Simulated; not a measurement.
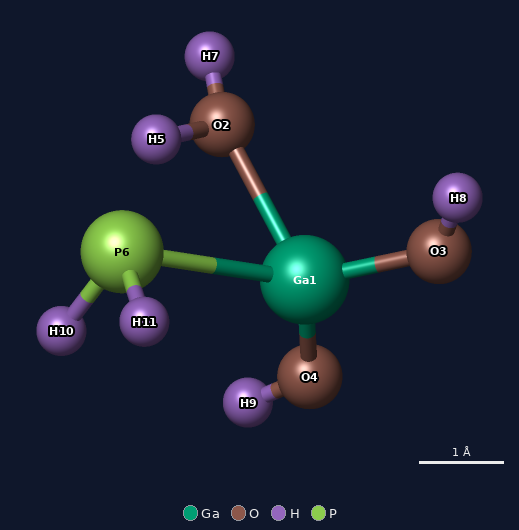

Fig. 1: The input geometry (ball-and-stick view, seen at a tilt; atoms are numbered from 1 in the order of the input). Sticks mark near contacts. Bond lengths as drawn: Ga–O 1.75 to 2.20 Å, Ga–P 2.67 Å, H–O 0.95 to 1.27 Å and H–P 1.38 to 1.39 Å.

## Run report: GaPH$_{6}$O$_{3}$, geometry relaxation

GaPH$_{6}$O$_{3}$, computed with RKS PBE0/def2-SVP.

The input holds or restrains some coordinates. It belongs to a series of runs on one base structure; here: pulled along the bonds that form and break, towards end B. Figures and captions count atoms from 1; the log counts them from 0 in places.

## Log
```
The last accepted step is kept in [file] (removed where the run ends without a failure and the disk answers)
Engine: dft, aarch64-unknown-linux-gnu
Functional definition: PBE0
  parameter a = 0.25
  parameter kappa = 0.804
  parameter beta = 0.06672455060314922
  exchange = (1 - a)*pbe_x(kappa = kappa, mu = beta*pi^2/3) + a*exact_x
  correlation = pbe_c(beta = beta)
1257 factors; integrals over basis functions are off by at most 3.4e-4 eV
mean field evaluation 1: about -67862.4890 eV, gradient 8.4e1 eV
mean field evaluation 2: about -67827.4973 eV, gradient 1.5e2 eV
mean field evaluation 4: about -67874.6920 eV, gradient 7.7e0 eV
mean field evaluation 8: about -67874.8242 eV, gradient 2.3e-1 eV
mean field evaluation 16: about -67874.8244 eV, gradient 7.2e-5 eV
mean field -67874.82435309 eV, -2494.3537877677 hartree, gradient 7.2e-5 eV, S^2 0.000000; 0 other end points of the search recorded, 0 dependent functions left out
the calculation of the forces begins
reference -67874.82438382 eV, -2494.3537888970 hartree; 38, 38 occupied and 84, 84 virtual orbitals, 1257 factors
relax step   1: F+E_penalty+E_count = -67874.82435309 eV  Δ(F+E_penalty+E_count) = +0.000e0 eV  max|allowed force component| = 3.821e0 eV/Å  E_restraint = 28.94735501 eV  max|allowed force component, restraints' pulls added| = 3.015e1 eV/Å  Δτ_max = 0.0000 Å  (26 SCF iters, accepted)
  distance Ga 0 - P 5 = 2.6736 Å
  distance H 4 - O 1 = 1.2662 Å
  distance Ga 0 - O 1 = 2.1996 Å
  distance H 4 - P 5 = 1.8234 Å
these checks for a lower state are left out or cut short: starts, cluster_reference, orbital_swaps, neighbouring_geometries, increment
1257 factors; integrals over basis functions are off by at most 2.8e-4 eV
mean field -67875.25678947 eV, -2494.3696795115 hartree, gradient 4.2e-5 eV, S^2 0.000000; 0 other end points of the search recorded, 0 dependent functions left out
[... from here on the field's lines of each further geometry are left out, up to the last ...]
relax step   2: F+E_penalty+E_count = -67875.25678947 eV  Δ(F+E_penalty+E_count) = -4.324e-1 eV  max|allowed force component| = 5.020e0 eV/Å  E_restraint = 13.56921653 eV  max|allowed force component, restraints' pulls added| = 1.837e1 eV/Å  Δτ_max = 0.1948 Å  (29 SCF iters, accepted)
relax step   3: F+E_penalty+E_count = -67875.38641763 eV  Δ(F+E_penalty+E_count) = -1.296e-1 eV  max|allowed force component| = 4.071e0 eV/Å  E_restraint = 4.68589762 eV  max|allowed force component, restraints' pulls added| = 8.043e0 eV/Å  Δτ_max = 0.1950 Å  (29 SCF iters, accepted)
relax step   4: F+E_penalty+E_count = -67875.52954105 eV  Δ(F+E_penalty+E_count) = -1.431e-1 eV  max|allowed force component| = 2.842e0 eV/Å  E_restraint = 0.44840117 eV  max|allowed force component, restraints' pulls added| = 2.774e0 eV/Å  Δτ_max = 0.1945 Å  (29 SCF iters, accepted)
relax step   5: F+E_penalty+E_count = -67875.77627466 eV  Δ(F+E_penalty+E_count) = -2.467e-1 eV  max|allowed force component| = 1.566e0 eV/Å  E_restraint = 0.01076279 eV  max|allowed force component, restraints' pulls added| = 1.566e0 eV/Å  Δτ_max = 0.1940 Å  (31 SCF iters, accepted)
relax step   6: F+E_penalty+E_count = -67875.95408355 eV  Δ(F+E_penalty+E_count) = -1.778e-1 eV  max|allowed force component| = 1.026e0 eV/Å  E_restraint = 0.00523659 eV  max|allowed force component, restraints' pulls added| = 1.026e0 eV/Å  Δτ_max = 0.1997 Å  (29 SCF iters, accepted)
relax step   7: F+E_penalty+E_count = -67875.92271154 eV  Δ(F+E_penalty+E_count) = +3.137e-2 eV  max|allowed force component| = 2.408e0 eV/Å  E_restraint = 0.00338610 eV  max|allowed force component, restraints' pulls added| = 2.408e0 eV/Å  Δτ_max = 0.1950 Å  (30 SCF iters, rejected (line search))
relax step   8: F+E_penalty+E_count = -67876.03808111 eV  Δ(F+E_penalty+E_count) = -8.400e-2 eV  max|allowed force component| = 6.170e-1 eV/Å  E_restraint = 0.00252543 eV  max|allowed force component, restraints' pulls added| = 6.170e-1 eV/Å  Δτ_max = 0.0975 Å  (28 SCF iters, accepted)
relax step   9: F+E_penalty+E_count = -67876.07054831 eV  Δ(F+E_penalty+E_count) = -3.247e-2 eV  max|allowed force component| = 2.614e-1 eV/Å  E_restraint = 0.00248275 eV  max|allowed force component, restraints' pulls added| = 2.589e-1 eV/Å  Δτ_max = 0.1000 Å  (28 SCF iters, accepted)
relax step  10: F+E_penalty+E_count = -67876.09144558 eV  Δ(F+E_penalty+E_count) = -2.090e-2 eV  max|allowed force component| = 2.500e-1 eV/Å  E_restraint = 0.00352226 eV  max|allowed force component, restraints' pulls added| = 1.656e-1 eV/Å  Δτ_max = 0.1500 Å  (28 SCF iters, accepted)
the calculation of the forces begins
reference -67876.09556277 eV, -2494.4005038617 hartree; 38, 38 occupied and 84, 84 virtual orbitals, 1257 factors
relax step  11: F+E_penalty+E_count = -67876.09553235 eV  Δ(F+E_penalty+E_count) = -4.087e-3 eV  max|allowed force component| = 2.568e-1 eV/Å  E_restraint = 0.00282162 eV  max|allowed force component, restraints' pulls added| = 6.733e-2 eV/Å  Δτ_max = 0.0691 Å  (25 SCF iters, accepted)
  distance Ga 0 - P 5 = 2.3001 Å
  distance H 4 - O 1 = 0.9681 Å
  distance Ga 0 - O 1 = 3.1712 Å
  distance H 4 - P 5 = 2.6824 Å
1257 factors; integrals over basis functions are off by at most 5.5e-4 eV
mean field evaluation 96: about -67876.0955 eV, gradient 1.2e-4 eV
```

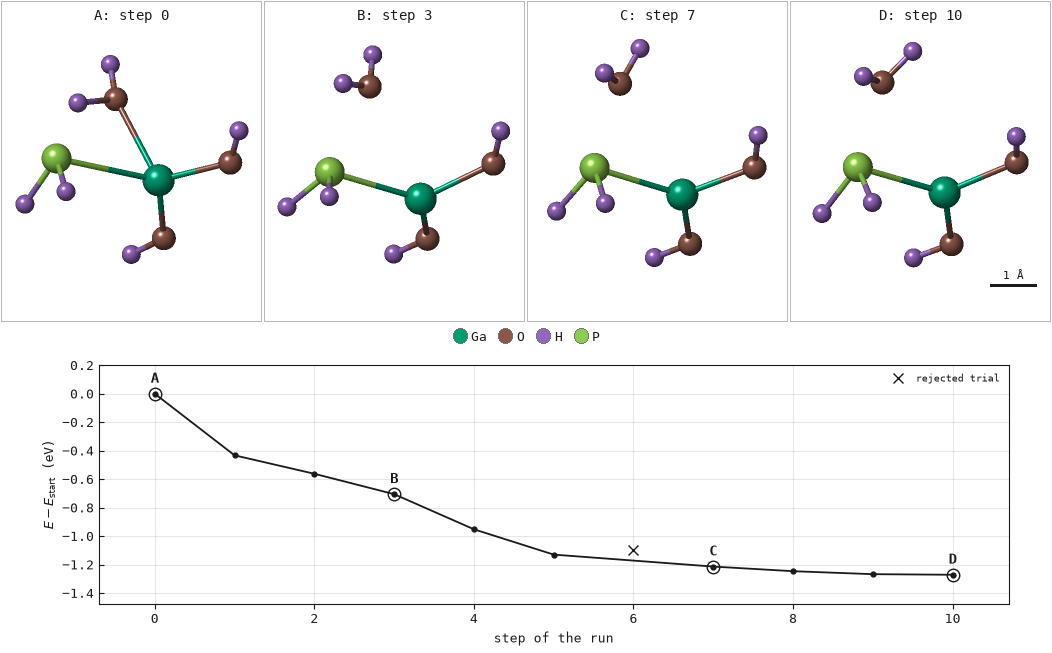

Fig. 2: Frames of the restrained relaxation (ball-and-stick view, seen at a tilt) above the curves, on which the letters mark them (the first geometry is step 0 here and step 1 in the log).

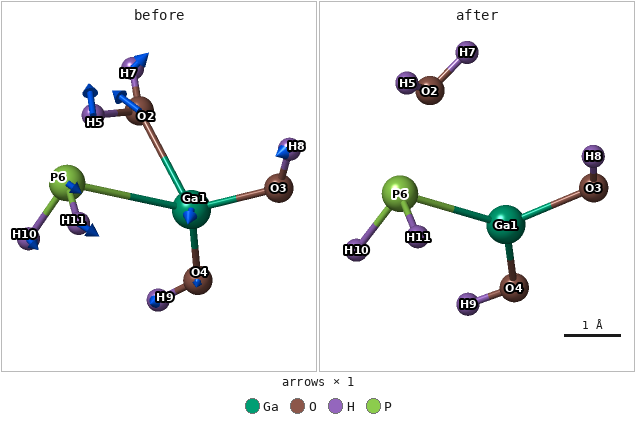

Fig. 3: Before (left) and after (right) the restrained relaxation, at one scale (ball-and-stick view, seen at a tilt). The blue arrows give the displacements, at true length. The largest move after the best rigid fit is that of H5, 0.78 Å. Largest moves by element: H 0.78 Å, O 0.75 Å, Ga 0.36 Å, P 0.33 Å. Among the contacts that change: Ga1–O2 2.200 → 3.171 Å, Ga1–P6 2.674 → 2.300 Å, O2–H5 1.266 → 0.968 Å, P6–H11 1.383 → 1.428 Å. New bonds form: O2–H5 (1.27 → 0.97 Å). Bonds break: Ga1–O2 (2.20 → 3.17 Å). Among the angles that change: Ga1–O4–H9 126.2° → 114.2°, Ga1–O3–H8 125.2° → 114.6°, H5–O2–H7 113.9° → 104.3°. After 10 geometry steps the energy has fallen by 1.271 eV. The largest force component goes from 3.8 to 0.26 eV/Å. The line search rejected the trial step at point 6 (counted from 0) and went back. (Atoms are counted from 1 in the order of the input.)

```
mean field -67876.09553235 eV, -2494.4005027440 hartree, gradient 4.4e-5 eV, S^2 0.000000; 1 other end points of the search recorded, 0 dependent functions left out
the calculation of the forces begins
reference -67876.09556277 eV, -2494.4005038617 hartree; 38, 38 occupied and 84, 84 virtual orbitals, 1257 factors
Total energy: -67876.09556277 eV, -2494.4005038617 hartree
Atom 0 at    -0.555515    -0.264417     0.730471 Å, force     0.206280    -0.256813    -0.036006 eV/Å
Atom 1 at     1.601610    -0.816500    -1.527519 Å, force    -0.184922     0.098530     0.190849 eV/Å
Atom 2 at     0.350572    -0.605231     2.229419 Å, force     0.008930     0.019352    -0.008472 eV/Å
Atom 3 at    -1.705488    -1.570780     0.376475 Å, force    -0.034720    -0.042489    -0.016961 eV/Å
Atom 4 at     1.701730     0.145879    -1.495230 Å, force     0.058372    -0.104393    -0.025782 eV/Å
Atom 5 at    -0.245401     1.676204    -0.464545 Å, force    -0.033687     0.251582    -0.108944 eV/Å
Atom 6 at     2.380021    -1.152398    -1.068643 Å, force    -0.011712     0.014909     0.009006 eV/Å
Atom 7 at     0.935657     0.102763     2.513741 Å, force    -0.003495    -0.001108     0.003194 eV/Å
Atom 8 at    -2.136500    -1.494699    -0.479537 Å, force    -0.016436    -0.004474    -0.013394 eV/Å
Atom 9 at    -1.391724     1.480968    -1.291927 Å, force     0.002414    -0.000608     0.000656 eV/Å
Atom 10 at    -0.935062     2.498310     0.477294 Å, force     0.008976     0.025513     0.005855 eV/Å
Dipole moment:     0.290549     0.626871    -0.222092 e Å
```

## Trajectory as extended XYZ (Å, eV, eV/Å), 11 frames, from step=1 to step=11
```
11
Properties=species:S:1:pos:R:3:forces:R:3 step=1 energy=-67874.82435
Ga   -0.2819   -0.4822    0.6407    0.8322   1.4496  -1.7497
O     1.3231   -0.6991   -0.8477   -1.2586   3.8210  -0.2265
O     0.3566   -0.6786    2.2530    0.0692  -0.2823   0.8190
O    -1.5666   -1.6333    0.3591   -0.5068  -0.5974   0.1979
H     1.1461    0.5278   -1.1057    0.7886  -3.5400   0.8018
P    -0.1002    1.8051   -0.7317    0.2670  -1.4958   0.5395
H     2.0467   -1.0977   -1.3326    0.2213  -0.2218  -0.0665
H     1.1009   -0.2016    2.6125    0.1658   0.2346  -0.1496
H    -2.0423   -1.7574   -0.4588    0.0580   0.2020  -0.2727
H    -1.2226    1.5335   -1.4979   -0.5885  -0.2319  -0.6032
H    -0.7599    2.6836    0.1091   -0.0483   0.6619   0.7101
11
Properties=species:S:1:pos:R:3:forces:R:3 step=2 energy=-67875.25679
Ga   -0.4092   -0.3688    0.7092    0.6865   1.3029  -1.4449
O     1.4171   -0.6751   -0.9527   -4.6836   5.0204   2.3124
O     0.3563   -0.6814    2.2606   -0.0788  -0.2812   0.4738
O    -1.5723   -1.6394    0.3615   -0.2730  -0.4596   0.2819
H     1.2723    0.3829   -1.1374    1.2216  -3.3856   0.1444
P    -0.1984    1.8140   -0.6556    2.0640  -2.8180  -0.2047
H     2.0857   -1.1154   -1.3597    3.2996  -1.5727  -2.1516
H     1.1022   -0.1990    2.6108    0.1209   0.2754  -0.1496
H    -2.0419   -1.7552   -0.4614    0.0176   0.2473  -0.2578
H    -1.2369    1.5312   -1.5066   -1.0835  -0.1190  -0.6355
H    -0.7749    2.7063    0.1313   -1.2913   1.7902   1.6316
11
Properties=species:S:1:pos:R:3:forces:R:3 step=3 energy=-67875.38642
Ga   -0.5462   -0.2517    0.7838    0.7030   0.3619  -0.9241
O     1.4897   -0.6570   -1.0330   -4.0709  -0.0045   2.9905
O     0.3540   -0.6840    2.2619   -0.3317  -0.0515   0.0298
O    -1.5732   -1.6431    0.3647   -0.0371  -0.0605   0.3304
H     1.4044    0.2601   -1.1937    0.7708   1.5981  -0.8478
P    -0.2802    1.7956   -0.5734    2.5288  -3.2339  -0.6586
H     2.1479   -1.1446   -1.4000    3.2003  -1.5324  -1.9741
H     1.1018   -0.1951    2.6077   -0.0373   0.2520  -0.2002
H    -2.0415   -1.7505   -0.4635    0.0414   0.3104  -0.1196
H    -1.2540    1.5318   -1.5131   -1.0420   0.0085  -0.4509
H    -0.8028    2.7385    0.1587   -1.7254   2.3517   1.8247
11
Properties=species:S:1:pos:R:3:forces:R:3 step=4 energy=-67875.52954
Ga   -0.6789   -0.1586    0.8632    0.7364  -0.8505  -0.4094
O     1.5658   -0.6991   -1.1203   -2.8416  -0.7848   1.8733
O     0.3319   -0.6751    2.2599   -0.4476   0.1943  -0.1030
O    -1.5772   -1.6347    0.3780   -0.0168   0.2191   0.3024
H     1.5677    0.2192   -1.2912    0.8064   1.4799  -0.6999
P    -0.3615    1.7400   -0.4642    1.5769  -1.5702  -0.6488
H     2.2501   -1.2228   -1.4488    1.8942  -0.5760  -1.0494
H     1.0876   -0.1822    2.5923   -0.2019   0.1958  -0.2300
H    -2.0377   -1.7298   -0.4597    0.0661   0.3356   0.0386
H    -1.2852    1.5400   -1.5076   -0.5300   0.0694   0.0626
H    -0.8627    2.8033    0.1984   -1.0422   1.2873   0.8636
11
Properties=species:S:1:pos:R:3:forces:R:3 step=5 energy=-67875.77627
Ga   -0.6780   -0.1992    0.8681    0.3171   1.0494  -1.1494
O     1.5767   -0.7259   -1.2905   -0.6712   0.5749   0.2031
O     0.2191   -0.6200    2.2785    1.0742  -0.1481   1.5665
O    -1.6208   -1.5813    0.4439   -1.0734  -1.2505  -0.5340
H     1.7494    0.2383   -1.3562    0.3285  -1.0060  -0.0465
P    -0.3307    1.6749   -0.4143    0.6101  -0.0556  -0.7192
H     2.3582   -1.2539   -1.4799    0.1581   0.4926  -0.0058
H     1.0112   -0.1405    2.5495   -0.3536  -0.0223  -0.1407
H    -2.0357   -1.6643   -0.4212    0.0785   0.1788   0.1958
H    -1.3306    1.5112   -1.4186   -0.0734  -0.0602   0.1857
H    -0.9190    2.7607    0.2408   -0.3948   0.2471   0.4444
11
Properties=species:S:1:pos:R:3:forces:R:3 step=6 energy=-67875.95408
Ga   -0.6196   -0.1898    0.8067    0.2529   0.3679  -0.8412
O     1.5863   -0.7597   -1.3931   -0.2556   0.1787   0.1313
O     0.2100   -0.5639    2.2928    0.6789  -0.1130   1.0260
O    -1.6753   -1.5318    0.4443   -0.6888  -0.7835  -0.2662
H     1.7563    0.2020   -1.3695    0.3323  -0.7263  -0.0493
P    -0.2882    1.6953   -0.4598    0.2295   0.2736  -0.2979
H     2.4220   -1.2515   -1.4213   -0.2401   0.6067   0.0739
H     1.0082   -0.0948    2.5582   -0.2509   0.0332  -0.1235
H    -2.0698   -1.6264   -0.4282    0.0763   0.1779   0.1212
H    -1.3482    1.5016   -1.3972   -0.0283  -0.0395   0.1495
H    -0.9818    2.6192    0.3669   -0.1063   0.0243   0.0763
11
Properties=species:S:1:pos:R:3:forces:R:3 step=7 energy=-67875.92271 accepted=F
Ga   -0.5438   -0.2362    0.7251   -0.1118  -0.2160   0.0729
O     1.5866   -0.7288   -1.5856    2.1642  -1.4591   1.1292
O     0.1980   -0.5258    2.3175    0.1309  -0.1680   0.0677
O    -1.7481   -1.5206    0.4465    0.1153  -0.0507   0.0384
H     1.7934    0.2069   -1.4508    0.1047  -0.0584  -0.0226
P    -0.2248    1.6978   -0.4755   -0.2668   0.3580  -0.1122
H     2.4319   -1.2253   -1.2540   -2.4077   1.5049  -0.9275
H     0.9758   -0.0331    2.5912   -0.0894   0.1065  -0.1222
H    -2.1409   -1.6127   -0.4250    0.0528   0.1450  -0.0434
H    -1.3562    1.4424   -1.3192    0.1440   0.0491   0.0425
H    -0.9720    2.5356    0.4299    0.1639  -0.2114  -0.1229
11
Properties=species:S:1:pos:R:3:forces:R:3 step=8 energy=-67876.03808
Ga   -0.5988   -0.2169    0.7802    0.2176   0.0264  -0.4930
O     1.5785   -0.7441   -1.4632   -0.1059   0.0562   0.1527
O     0.2418   -0.5671    2.2875    0.5093   0.0451   0.6170
O    -1.6924   -1.5520    0.4280   -0.4088  -0.4136  -0.1888
H     1.7890    0.2007   -1.3745    0.1796  -0.4246  -0.0344
P    -0.2598    1.6811   -0.4677    0.1308   0.2383  -0.1998
H     2.4045   -1.2409   -1.3646   -0.2195   0.3845   0.0367
H     0.9742   -0.0041    2.5697   -0.3102  -0.0931  -0.1663
H    -2.1216   -1.5884   -0.4339    0.1150   0.1337   0.1469
H    -1.3494    1.4779   -1.3664   -0.0232  -0.0176   0.0742
H    -0.9661    2.5539    0.4049   -0.0847   0.0647   0.0548
11
Properties=species:S:1:pos:R:3:forces:R:3 step=9 energy=-67876.07055
Ga   -0.5544   -0.2686    0.7386   -0.0525  -0.1837   0.0757
O     1.6026   -0.7413   -1.5381   -0.0620   0.0230   0.2420
O     0.2912   -0.6067    2.2682    0.2589   0.1258   0.1272
O    -1.7827   -1.5280    0.4610    0.0704  -0.0343  -0.1851
H     1.7937    0.1996   -1.4060    0.0582  -0.1721  -0.0498
P    -0.2352    1.6726   -0.4517    0.0531   0.2614  -0.2574
H     2.4101   -1.2024   -1.2725   -0.1581   0.1436  -0.0139
H     0.9332    0.0566    2.5503   -0.1597  -0.1336  -0.0867
H    -2.1414   -1.5466   -0.4326   -0.0120   0.0259   0.0721
H    -1.3344    1.4403   -1.3303    0.0121  -0.0130  -0.0272
H    -0.9828    2.5247    0.4130   -0.0083  -0.0430   0.1031
11
Properties=species:S:1:pos:R:3:forces:R:3 step=10 energy=-67876.09145
Ga   -0.5583   -0.2595    0.7348    0.2500  -0.2195  -0.0258
O     1.5898   -0.8024   -1.5361   -0.1465   0.1248   0.2158
O     0.3381   -0.5913    2.2398    0.0018  -0.0400   0.0122
O    -1.6981   -1.5741    0.3768   -0.0276   0.0027  -0.0199
H     1.7235    0.1520   -1.4445    0.0364  -0.0955  -0.0610
P    -0.2389    1.6876   -0.4535   -0.0441   0.1979  -0.0367
H     2.3736   -1.1876   -1.1277   -0.0231  -0.0146   0.0135
H     0.9408    0.1073    2.5060    0.0305   0.0424   0.0298
H    -2.1312   -1.4728   -0.4751   -0.0563  -0.0431  -0.0488
H    -1.3648    1.4504   -1.2919   -0.0469   0.0216  -0.0812
H    -0.9746    2.4904    0.4714    0.0258   0.0234   0.0021
11
Properties=species:S:1:pos:R:3:forces:R:3 step=11 energy=-67876.09553
Ga   -0.5555   -0.2644    0.7305    0.2063  -0.2568  -0.0360
O     1.6016   -0.8165   -1.5275   -0.1849   0.0985   0.1908
O     0.3506   -0.6052    2.2294    0.0089   0.0194  -0.0085
O    -1.7055   -1.5708    0.3765   -0.0347  -0.0425  -0.0170
H     1.7017    0.1459   -1.4952    0.0584  -0.1044  -0.0258
P    -0.2454    1.6762   -0.4645   -0.0337   0.2516  -0.1089
H     2.3800   -1.1524   -1.0686   -0.0117   0.0149   0.0090
H     0.9357    0.1028    2.5137   -0.0035  -0.0011   0.0032
H    -2.1365   -1.4947   -0.4795   -0.0164  -0.0045  -0.0134
H    -1.3917    1.4810   -1.2919    0.0024  -0.0006   0.0007
H    -0.9351    2.4983    0.4773    0.0090   0.0255   0.0059
```

The run was set up as follows.

## The input
```yaml
crystal:
  periodic: [false, false, false]
  atoms:
    - { symbol: Ga, position_ang: [-0.2819, -0.4822, 0.6407] }
    - { symbol: O, position_ang: [1.3231, -0.6991, -0.8477] }
    - { symbol: O, position_ang: [0.3566, -0.6786, 2.253] }
    - { symbol: O, position_ang: [-1.5666, -1.6333, 0.3591] }
    - { symbol: H, position_ang: [1.1461, 0.5278, -1.1057] }
    - { symbol: P, position_ang: [-0.1002, 1.8051, -0.7317] }
    - { symbol: H, position_ang: [2.0467, -1.0977, -1.3326] }
    - { symbol: H, position_ang: [1.1009, -0.2016, 2.6125] }
    - { symbol: H, position_ang: [-2.0423, -1.7574, -0.4588] }
    - { symbol: H, position_ang: [-1.2226, 1.5335, -1.4979] }
    - { symbol: H, position_ang: [-0.7599, 2.6836, 0.1091] }
basis:
  gaussian: { orbitals: def2-SVP }
hamiltonian:
  xc: pbe0
relax:
  f_tol: 0.15
  max_steps: 25
  restrain:
    - { distance: [0, 5], at: 2.29, k: 30.0 }
    - { distance: [4, 1], at: 0.97, k: 30.0 }
    - { distance: [0, 1], at: 3.18, k: 30.0 }
    - { distance: [4, 5], at: 2.68, k: 30.0 }
```

Run as:
```bash
dft run input.yaml --threads 4 --pin off --max-ram 5120MiB --backend cpu --events-out ev --progress --plain --runs-dir out
```

## Key numbers

```json
{"quantity": "outcome", "value": "converged under the restraints of the input"}
{"quantity": "total energy", "value": "−67876.0956 eV"}
{"quantity": "mean-field energy", "value": "−67876.0956 eV"}
{"quantity": "largest force (length of the vector) at the end, held atoms and coordinates included", "value": "0.331 eV/Å"}
{"quantity": "hardware", "value": "4 threads of Arm Neoverse N1, 16 GiB of memory available, shared host"}
{"quantity": "wall time", "value": "41 s (CPU time 2.5 min)"}
{"quantity": "peak memory", "value": "0.33 GiB"}
```
